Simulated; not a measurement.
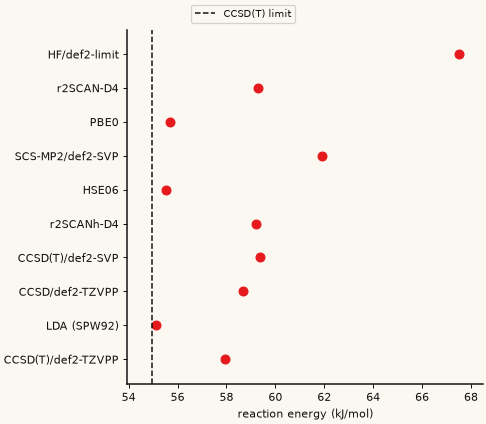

Electronic reaction energy of GaH₃S ([SH][GaH2]) + CH₅OSb ([CH3][SbH][OH]) → CH₆GaOSb ([CH3][Sb]([OH])[GaH2]) + H₂S (S) (SMILES in brackets) at several levels (functionals in def2-TZVPP unless a basis is named), isolated molecules at PBE0-D4 triple-zeta geometries, minima by their frequencies, no zero-point or thermal terms. The line is frozen-core CCSD(T) at the basis limit (MP2 extrapolated from triple and quadruple zeta, plus CCSD(T) less MP2 in a smaller set). No dispersion term is added to PBE0 and HSE06. The distance of SCS-MP2/def2-SVP, CCSD(T)/def2-SVP, CCSD/def2-TZVPP and CCSD(T)/def2-TZVPP to the limit includes basis error. Core potentials past Kr.

Question: What range do the values span, the line included?

Answer: From 55.0 kJ/mol (CCSD(T) limit) to 67.5 kJ/mol (HF/def2-limit).

Question: Give the values.

Answer:
| level | kJ/mol | less CCSD(T) limit |
| --- | --- | --- |
| HF/def2-limit | 67.5 | 12.5 |
| r2SCAN-D4 | 59.3 | 4.3 |
| PBE0 | 55.7 | 0.7 |
| SCS-MP2/def2-SVP | 61.9 | 7.0 |
| HSE06 | 55.5 | 0.6 |
| r2SCANh-D4 | 59.2 | 4.2 |
| CCSD(T)/def2-SVP | 59.4 | 4.4 |
| CCSD/def2-TZVPP | 58.7 | 3.7 |
| LDA (SPW92) | 55.1 | 0.2 |
| CCSD(T)/def2-TZVPP | 57.9 | 3.0 |
| CCSD(T) limit | 55.0 | 0.0 |

Caveats: no scalar relativity up to krypton; outer-core shells are correlated without core-valence functions, which makes the correlated values less sure; spin-orbit coupling is left out, and with Sb it can shift these values.
